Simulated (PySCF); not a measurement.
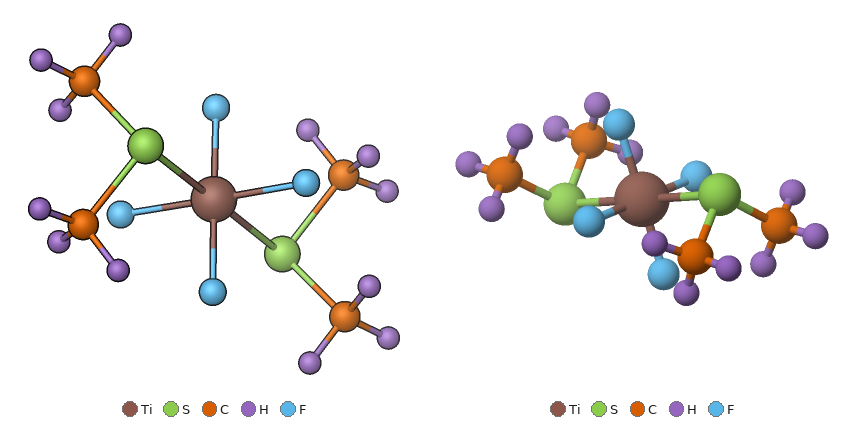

Source: calculation with PySCF.

Two views of one molecule.

Charge 0, singlet.

**Which formula does it have?**

C4H12F4S2Ti, 23 atoms: 4 carbon, 12 hydrogen, 4 fluorine, 2 sulfur and 1 titanium.

**How many bonds of each kind are drawn?**

12 C–H, 4 C–S, 4 F–Ti, 2 S–Ti.

**What is its SMILES?**

C[S](C)->[Ti]([F])([F])([F])([F])<-[S](C)C

Cost: the PBE0-D3(BJ)/def2-SVP geometry optimisation behind this (23 atoms in its input) took 11 min of wall time on 2 threads of Intel Xeon Platinum 8259CL, with a peak memory of 1.6 GiB. The host was shared with other jobs.
